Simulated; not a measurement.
**Molecular dynamics, with input and output: Si₃PH₉ClF (part 1 of 3)**

Si₃PH₉ClF, computed with RKS BHLYP-D4/6-31G*.

It belongs to a series of runs on one base structure; here: dynamics from the highest image of the converged band. Figures and captions count atoms from 1; the log counts them from 0 in places.

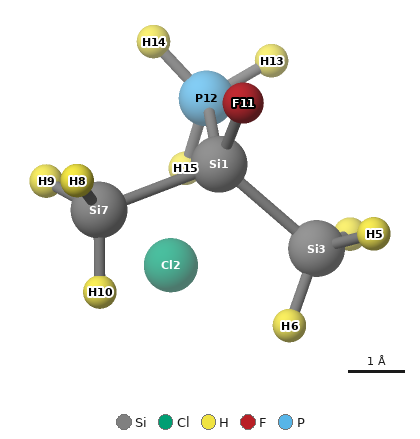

Fig. 1: The starting structure (ball-and-stick view, seen at a tilt; atoms are numbered from 1 in the order of the input).

Input
```yaml
crystal:
  periodic: [false, false, false]
  atoms:
    - { symbol: Si, position_ang: [-0.611444, 0.103241, -0.707088] }
    - { symbol: Cl, position_ang: [0.593671, 1.352781, 2.041024] }
    - { symbol: Si, position_ang: [1.652468, -0.488914, -0.619687] }
    - { symbol: H, position_ang: [1.898827, -1.361966, 0.541513] }
    - { symbol: H, position_ang: [1.933835, -1.261548, -1.851573] }
    - { symbol: H, position_ang: [2.489694, 0.716526, -0.594004] }
    - { symbol: Si, position_ang: [-1.206996, 2.367973, -0.675442] }
    - { symbol: H, position_ang: [-1.976411, 2.623511, -1.914845] }
    - { symbol: H, position_ang: [-2.084836, 2.633962, 0.478078] }
    - { symbol: H, position_ang: [-0.004569, 3.210095, -0.660065] }
    - { symbol: F, position_ang: [-1.354028, -0.664537, -1.923473] }
    - { symbol: P, position_ang: [-1.532202, -0.761536, 1.197193] }
    - { symbol: H, position_ang: [-1.387146, -2.145718, 1.297732] }
    - { symbol: H, position_ang: [-2.913623, -0.576441, 1.263127] }
    - { symbol: H, position_ang: [-0.659738, 0.112873, 2.10161] }
basis:
  gaussian: { orbitals: "6-31G*" }
hamiltonian:
  xc: { name: BHLYP }
  dispersion: d4
md:
  timestep: 0.5
  n_steps: 200
  ensemble: nve
  temperature: 100.0
  initial_velocities: maxwell_boltzmann
  seed: 6991
```

Launch command:
```bash
dft run input.yaml --threads 4 --pin off --max-ram 5120MiB --backend cpu --events-out ev --progress --plain --runs-dir out
```

The program's output
```
Engine: dft, aarch64-unknown-linux-gnu
Functional definition: BHLYP
  parameter a = 0.5
  exchange = (1 - a)*b88_x + a*exact_x
  correlation = lyp_c
1323 factors; integrals over basis functions are off by at most 7.4e-4 eV
mean field evaluation 1: about -48302.5292 eV, gradient 3.2e1 eV
mean field evaluation 2: about -48302.6596 eV, gradient 3.5e1 eV
mean field evaluation 4: about -48304.8145 eV, gradient 1.3e0 eV
mean field evaluation 8: about -48304.8966 eV, gradient 2.2e-2 eV
mean field -48304.89659364 eV, -1775.1722075813 hartree, gradient 7.8e-5 eV, S^2 0.000000; 0 other end points of the search recorded, 0 dependent functions left out
the calculation of the forces begins
reference -48304.89682370 eV, -1775.1722160358 hartree; 46, 46 occupied and 82, 82 virtual orbitals, 1323 factors
md step     0: t =     0.00 fs  T =   100.0 K  F+E_penalty+E_count = -48305.63471837 eV  E_kin = 0.168038 eV  conserved = -48305.46668037 eV  (25 SCF iters)
these checks for a lower state are left out or cut short: starts, cluster_reference, orbital_swaps, neighbouring_geometries, increment
1323 factors; integrals over basis functions are off by at most 7.4e-4 eV
mean field evaluation 16: about -48304.8152 eV, gradient 4.7e-1 eV
mean field -48304.89403707 eV, -1775.1721136291 hartree, gradient 7.8e-6 eV, S^2 0.000000; 0 other end points of the search recorded, 0 dependent functions left out
the calculation of the forces begins
reference -48304.89426716 eV, -1775.1721220848 hartree; 46, 46 occupied and 82, 82 virtual orbitals, 1323 factors
md step     1: t =     0.50 fs  T =    98.3 K  F+E_penalty+E_count = -48305.63190897 eV  E_kin = 0.165255 eV  conserved = -48305.46665438 eV  (25 SCF iters)
[... from here on the SCF iterations and repeated set-up lines of each step are left out, up to the last step ...]
md step     2: t =     1.00 fs  T =    93.9 K  F+E_penalty+E_count = -48305.62429081 eV  E_kin = 0.157713 eV  conserved = -48305.46657818 eV  (25 SCF iters)
md step     3: t =     1.50 fs  T =    87.2 K  F+E_penalty+E_count = -48305.61307655 eV  E_kin = 0.146611 eV  conserved = -48305.46646578 eV  (25 SCF iters)
md step     4: t =     2.00 fs  T =    79.6 K  F+E_penalty+E_count = -48305.60005087 eV  E_kin = 0.133713 eV  conserved = -48305.46633830 eV  (25 SCF iters)
md step     5: t =     2.50 fs  T =    72.0 K  F+E_penalty+E_count = -48305.58724035 eV  E_kin = 0.121022 eV  conserved = -48305.46621880 eV  (24 SCF iters)
md step     6: t =     3.00 fs  T =    65.7 K  F+E_penalty+E_count = -48305.57653638 eV  E_kin = 0.110406 eV  conserved = -48305.46613056 eV  (24 SCF iters)
md step     7: t =     3.50 fs  T =    61.4 K  F+E_penalty+E_count = -48305.56933549 eV  E_kin = 0.103245 eV  conserved = -48305.46609012 eV  (24 SCF iters)
md step     8: t =     4.00 fs  T =    59.6 K  F+E_penalty+E_count = -48305.56628041 eV  E_kin = 0.100177 eV  conserved = -48305.46610385 eV  (25 SCF iters)
md step     9: t =     4.50 fs  T =    60.1 K  F+E_penalty+E_count = -48305.56715716 eV  E_kin = 0.100990 eV  conserved = -48305.46616712 eV  (25 SCF iters)
md step    10: t =     5.00 fs  T =    62.3 K  F+E_penalty+E_count = -48305.57096765 eV  E_kin = 0.104702 eV  conserved = -48305.46626528 eV  (24 SCF iters)
md step    11: t =     5.50 fs  T =    65.3 K  F+E_penalty+E_count = -48305.57615663 eV  E_kin = 0.109779 eV  conserved = -48305.46637753 eV  (24 SCF iters)
md step    12: t =     6.00 fs  T =    68.1 K  F+E_penalty+E_count = -48305.58093634 eV  E_kin = 0.114454 eV  conserved = -48305.46648274 eV  (24 SCF iters)
md step    13: t =     6.50 fs  T =    69.7 K  F+E_penalty+E_count = -48305.58363295 eV  E_kin = 0.117072 eV  conserved = -48305.46656128 eV  (24 SCF iters)
md step    14: t =     7.00 fs  T =    69.3 K  F+E_penalty+E_count = -48305.58299720 eV  E_kin = 0.116398 eV  conserved = -48305.46659932 eV  (24 SCF iters)
md step    15: t =     7.50 fs  T =    66.6 K  F+E_penalty+E_count = -48305.57842588 eV  E_kin = 0.111836 eV  conserved = -48305.46658990 eV  (24 SCF iters)
md step    16: t =     8.00 fs  T =    61.6 K  F+E_penalty+E_count = -48305.57007107 eV  E_kin = 0.103537 eV  conserved = -48305.46653428 eV  (24 SCF iters)
md step    17: t =     8.50 fs  T =    55.0 K  F+E_penalty+E_count = -48305.55882276 eV  E_kin = 0.092381 eV  conserved = -48305.46644153 eV  (24 SCF iters)
md step    18: t =     9.00 fs  T =    47.5 K  F+E_penalty+E_count = -48305.54616656 eV  E_kin = 0.079840 eV  conserved = -48305.46632671 eV  (24 SCF iters)
md step    19: t =     9.50 fs  T =    40.3 K  F+E_penalty+E_count = -48305.53393250 eV  E_kin = 0.067722 eV  conserved = -48305.46621027 eV  (24 SCF iters)
md step    20: t =    10.00 fs  T =    34.4 K  F+E_penalty+E_count = -48305.52396493 eV  E_kin = 0.057850 eV  conserved = -48305.46611533 eV  (26 SCF iters)
md step    21: t =    10.50 fs  T =    30.8 K  F+E_penalty+E_count = -48305.51776621 eV  E_kin = 0.051705 eV  conserved = -48305.46606159 eV  (24 SCF iters)
md step    22: t =    11.00 fs  T =    29.8 K  F+E_penalty+E_count = -48305.51618961 eV  E_kin = 0.050129 eV  conserved = -48305.46606026 eV  (24 SCF iters)
md step    23: t =    11.50 fs  T =    31.6 K  F+E_penalty+E_count = -48305.51925534 eV  E_kin = 0.053143 eV  conserved = -48305.46611268 eV  (24 SCF iters)
md step    24: t =    12.00 fs  T =    35.7 K  F+E_penalty+E_count = -48305.52613364 eV  E_kin = 0.059925 eV  conserved = -48305.46620839 eV  (25 SCF iters)
md step    25: t =    12.50 fs  T =    41.1 K  F+E_penalty+E_count = -48305.53530882 eV  E_kin = 0.068980 eV  conserved = -48305.46632849 eV  (24 SCF iters)
md step    26: t =    13.00 fs  T =    46.7 K  F+E_penalty+E_count = -48305.54488170 eV  E_kin = 0.078433 eV  conserved = -48305.46644916 eV  (24 SCF iters)
md step    27: t =    13.50 fs  T =    51.4 K  F+E_penalty+E_count = -48305.55294320 eV  E_kin = 0.086396 eV  conserved = -48305.46654699 eV  (24 SCF iters)
md step    28: t =    14.00 fs  T =    54.4 K  F+E_penalty+E_count = -48305.55793819 eV  E_kin = 0.091333 eV  conserved = -48305.46660482 eV  (24 SCF iters)
md step    29: t =    14.50 fs  T =    54.9 K  F+E_penalty+E_count = -48305.55894604 eV  E_kin = 0.092333 eV  conserved = -48305.46661278 eV  (24 SCF iters)
md step    30: t =    15.00 fs  T =    53.1 K  F+E_penalty+E_count = -48305.55583805 eV  E_kin = 0.089268 eV  conserved = -48305.46657013 eV  (25 SCF iters)
md step    31: t =    15.50 fs  T =    49.3 K  F+E_penalty+E_count = -48305.54928783 eV  E_kin = 0.082803 eV  conserved = -48305.46648529 eV  (25 SCF iters)
md step    32: t =    16.00 fs  T =    44.2 K  F+E_penalty+E_count = -48305.54063720 eV  E_kin = 0.074262 eV  conserved = -48305.46637478 eV  (25 SCF iters)
md step    33: t =    16.50 fs  T =    38.9 K  F+E_penalty+E_count = -48305.53163809 eV  E_kin = 0.065378 eV  conserved = -48305.46625965 eV  (25 SCF iters)
md step    34: t =    17.00 fs  T =    34.5 K  F+E_penalty+E_count = -48305.52411500 eV  E_kin = 0.057953 eV  conserved = -48305.46616235 eV  (25 SCF iters)
md step    35: t =    17.50 fs  T =    31.8 K  F+E_penalty+E_count = -48305.51960767 eV  E_kin = 0.053505 eV  conserved = -48305.46610275 eV  (25 SCF iters)
md step    36: t =    18.00 fs  T =    31.5 K  F+E_penalty+E_count = -48305.51906351 eV  E_kin = 0.052971 eV  conserved = -48305.46609235 eV  (25 SCF iters)
md step    37: t =    18.50 fs  T =    33.6 K  F+E_penalty+E_count = -48305.52265236 eV  E_kin = 0.056520 eV  conserved = -48305.46613284 eV  (25 SCF iters)
md step    38: t =    19.00 fs  T =    37.8 K  F+E_penalty+E_count = -48305.52974157 eV  E_kin = 0.063526 eV  conserved = -48305.46621514 eV  (25 SCF iters)
md step    39: t =    19.50 fs  T =    43.3 K  F+E_penalty+E_count = -48305.53903789 eV  E_kin = 0.072716 eV  conserved = -48305.46632173 eV  (25 SCF iters)
md step    40: t =    20.00 fs  T =    49.1 K  F+E_penalty+E_count = -48305.54885903 eV  E_kin = 0.082428 eV  conserved = -48305.46643136 eV  (25 SCF iters)
md step    41: t =    20.50 fs  T =    54.1 K  F+E_penalty+E_count = -48305.55746983 eV  E_kin = 0.090946 eV  conserved = -48305.46652393 eV  (25 SCF iters)
md step    42: t =    21.00 fs  T =    57.6 K  F+E_penalty+E_count = -48305.56340975 eV  E_kin = 0.096828 eV  conserved = -48305.46658189 eV  (26 SCF iters)
md step    43: t =    21.50 fs  T =    59.0 K  F+E_penalty+E_count = -48305.56576136 eV  E_kin = 0.099166 eV  conserved = -48305.46659563 eV  (25 SCF iters)
md step    44: t =    22.00 fs  T =    58.2 K  F+E_penalty+E_count = -48305.56431063 eV  E_kin = 0.097748 eV  conserved = -48305.46656226 eV  (25 SCF iters)
md step    45: t =    22.50 fs  T =    55.4 K  F+E_penalty+E_count = -48305.55959044 eV  E_kin = 0.093103 eV  conserved = -48305.46648752 eV  (25 SCF iters)
md step    46: t =    23.00 fs  T =    51.4 K  F+E_penalty+E_count = -48305.55279574 eV  E_kin = 0.086412 eV  conserved = -48305.46638339 eV  (25 SCF iters)
md step    47: t =    23.50 fs  T =    47.2 K  F+E_penalty+E_count = -48305.54558568 eV  E_kin = 0.079318 eV  conserved = -48305.46626788 eV  (25 SCF iters)
md step    48: t =    24.00 fs  T =    43.8 K  F+E_penalty+E_count = -48305.53979258 eV  E_kin = 0.073630 eV  conserved = -48305.46616278 eV  (24 SCF iters)
md step    49: t =    24.50 fs  T =    42.2 K  F+E_penalty+E_count = -48305.53708025 eV  E_kin = 0.070991 eV  conserved = -48305.46608887 eV  (24 SCF iters)
md step    50: t =    25.00 fs  T =    43.2 K  F+E_penalty+E_count = -48305.53861702 eV  E_kin = 0.072555 eV  conserved = -48305.46606157 eV  (25 SCF iters)
md step    51: t =    25.50 fs  T =    46.9 K  F+E_penalty+E_count = -48305.54483395 eV  E_kin = 0.078747 eV  conserved = -48305.46608711 eV  (24 SCF iters)
md step    52: t =    26.00 fs  T =    53.1 K  F+E_penalty+E_count = -48305.55532839 eV  E_kin = 0.089168 eV  conserved = -48305.46616064 eV  (25 SCF iters)
md step    53: t =    26.50 fs  T =    61.1 K  F+E_penalty+E_count = -48305.56893993 eV  E_kin = 0.102672 eV  conserved = -48305.46626744 eV  (25 SCF iters)
md step    54: t =    27.00 fs  T =    70.0 K  F+E_penalty+E_count = -48305.58398136 eV  E_kin = 0.117595 eV  conserved = -48305.46638637 eV  (25 SCF iters)
md step    55: t =    27.50 fs  T =    78.6 K  F+E_penalty+E_count = -48305.59856920 eV  E_kin = 0.132074 eV  conserved = -48305.46649498 eV  (25 SCF iters)
md step    56: t =    28.00 fs  T =    85.9 K  F+E_penalty+E_count = -48305.61097872 eV  E_kin = 0.144405 eV  conserved = -48305.46657405 eV  (25 SCF iters)
md step    57: t =    28.50 fs  T =    91.3 K  F+E_penalty+E_count = -48305.61995137 eV  E_kin = 0.153342 eV  conserved = -48305.46660944 eV  (25 SCF iters)
md step    58: t =    29.00 fs  T =    94.2 K  F+E_penalty+E_count = -48305.62490917 eV  E_kin = 0.158312 eV  conserved = -48305.46659766 eV  (25 SCF iters)
md step    59: t =    29.50 fs  T =    94.9 K  F+E_penalty+E_count = -48305.62603354 eV  E_kin = 0.159493 eV  conserved = -48305.46654098 eV  (25 SCF iters)
md step    60: t =    30.00 fs  T =    93.9 K  F+E_penalty+E_count = -48305.62421901 eV  E_kin = 0.157769 eV  conserved = -48305.46645046 eV  (25 SCF iters)
md step    61: t =    30.50 fs  T =    92.0 K  F+E_penalty+E_count = -48305.62089805 eV  E_kin = 0.154555 eV  conserved = -48305.46634318 eV  (25 SCF iters)
md step    62: t =    31.00 fs  T =    90.2 K  F+E_penalty+E_count = -48305.61776917 eV  E_kin = 0.151529 eV  conserved = -48305.46624020 eV  (25 SCF iters)
md step    63: t =    31.50 fs  T =    89.4 K  F+E_penalty+E_count = -48305.61646655 eV  E_kin = 0.150305 eV  conserved = -48305.46616133 eV  (26 SCF iters)
md step    64: t =    32.00 fs  T =    90.5 K  F+E_penalty+E_count = -48305.61823624 eV  E_kin = 0.152113 eV  conserved = -48305.46612366 eV  (25 SCF iters)
md step    65: t =    32.50 fs  T =    93.8 K  F+E_penalty+E_count = -48305.62367559 eV  E_kin = 0.157540 eV  conserved = -48305.46613559 eV  (25 SCF iters)
md step    66: t =    33.00 fs  T =    99.0 K  F+E_penalty+E_count = -48305.63260211 eV  E_kin = 0.166407 eV  conserved = -48305.46619512 eV  (25 SCF iters)
md step    67: t =    33.50 fs  T =   105.8 K  F+E_penalty+E_count = -48305.64408268 eV  E_kin = 0.177792 eV  conserved = -48305.46629106 eV  (25 SCF iters)
md step    68: t =    34.00 fs  T =   113.2 K  F+E_penalty+E_count = -48305.65661498 eV  E_kin = 0.190211 eV  conserved = -48305.46640370 eV  (25 SCF iters)
md step    69: t =    34.50 fs  T =   120.2 K  F+E_penalty+E_count = -48305.66842640 eV  E_kin = 0.201915 eV  conserved = -48305.46651149 eV  (25 SCF iters)
md step    70: t =    35.00 fs  T =   125.7 K  F+E_penalty+E_count = -48305.67781686 eV  E_kin = 0.211222 eV  conserved = -48305.46659447 eV  (25 SCF iters)
md step    71: t =    35.50 fs  T =   129.0 K  F+E_penalty+E_count = -48305.68347952 eV  E_kin = 0.216841 eV  conserved = -48305.46663806 eV  (25 SCF iters)
md step    72: t =    36.00 fs  T =   129.8 K  F+E_penalty+E_count = -48305.68473831 eV  E_kin = 0.218105 eV  conserved = -48305.46663377 eV  (25 SCF iters)
md step    73: t =    36.50 fs  T =   128.0 K  F+E_penalty+E_count = -48305.68167076 eV  E_kin = 0.215088 eV  conserved = -48305.46658274 eV  (25 SCF iters)
md step    74: t =    37.00 fs  T =   124.1 K  F+E_penalty+E_count = -48305.67509218 eV  E_kin = 0.208598 eV  conserved = -48305.46649433 eV  (25 SCF iters)
md step    75: t =    37.50 fs  T =   119.0 K  F+E_penalty+E_count = -48305.66640894 eV  E_kin = 0.200025 eV  conserved = -48305.46638384 eV  (25 SCF iters)
md step    76: t =    38.00 fs  T =   113.7 K  F+E_penalty+E_count = -48305.65736727 eV  E_kin = 0.191094 eV  conserved = -48305.46627291 eV  (25 SCF iters)
md step    77: t =    38.50 fs  T =   109.2 K  F+E_penalty+E_count = -48305.64972766 eV  E_kin = 0.183546 eV  conserved = -48305.46618161 eV  (25 SCF iters)
md step    78: t =    39.00 fs  T =   106.4 K  F+E_penalty+E_count = -48305.64493814 eV  E_kin = 0.178810 eV  conserved = -48305.46612775 eV  (24 SCF iters)
md step    79: t =    39.50 fs  T =   105.8 K  F+E_penalty+E_count = -48305.64385985 eV  E_kin = 0.177739 eV  conserved = -48305.46612074 eV  (24 SCF iters)
md step    80: t =    40.00 fs  T =   107.4 K  F+E_penalty+E_count = -48305.64661420 eV  E_kin = 0.180453 eV  conserved = -48305.46616082 eV  (24 SCF iters)
md step    81: t =    40.50 fs  T =   110.9 K  F+E_penalty+E_count = -48305.65258013 eV  E_kin = 0.186342 eV  conserved = -48305.46623844 eV  (24 SCF iters)
md step    82: t =    41.00 fs  T =   115.6 K  F+E_penalty+E_count = -48305.66054238 eV  E_kin = 0.194205 eV  conserved = -48305.46633714 eV  (24 SCF iters)
md step    83: t =    41.50 fs  T =   120.5 K  F+E_penalty+E_count = -48305.66895004 eV  E_kin = 0.202513 eV  conserved = -48305.46643715 eV  (25 SCF iters)
md step    84: t =    42.00 fs  T =   124.8 K  F+E_penalty+E_count = -48305.67622585 eV  E_kin = 0.209706 eV  conserved = -48305.46651983 eV  (26 SCF iters)
md step    85: t =    42.50 fs  T =   127.6 K  F+E_penalty+E_count = -48305.68106118 eV  E_kin = 0.214490 eV  conserved = -48305.46657115 eV  (25 SCF iters)
md step    86: t =    43.00 fs  T =   128.6 K  F+E_penalty+E_count = -48305.68264417 eV  E_kin = 0.216061 eV  conserved = -48305.46658296 eV  (25 SCF iters)
md step    87: t =    43.50 fs  T =   127.5 K  F+E_penalty+E_count = -48305.68079119 eV  E_kin = 0.214237 eV  conserved = -48305.46655377 eV  (25 SCF iters)
md step    88: t =    44.00 fs  T =   124.7 K  F+E_penalty+E_count = -48305.67596817 eV  E_kin = 0.209479 eV  conserved = -48305.46648934 eV  (25 SCF iters)
md step    89: t =    44.50 fs  T =   120.7 K  F+E_penalty+E_count = -48305.66920161 eV  E_kin = 0.202801 eV  conserved = -48305.46640075 eV  (25 SCF iters)
md step    90: t =    45.00 fs  T =   116.4 K  F+E_penalty+E_count = -48305.66189561 eV  E_kin = 0.195593 eV  conserved = -48305.46630253 eV  (24 SCF iters)
md step    91: t =    45.50 fs  T =   112.7 K  F+E_penalty+E_count = -48305.65558603 eV  E_kin = 0.189370 eV  conserved = -48305.46621553 eV  (24 SCF iters)
```

A run of the BHLYP-D4/6-31G* dynamics calculation behind this (15 atoms in its input) took 11 min (wall time) on 4 threads of Arm Neoverse V1, with a peak memory of 0.38 GiB. The host was shared with other jobs. The program was a development build.
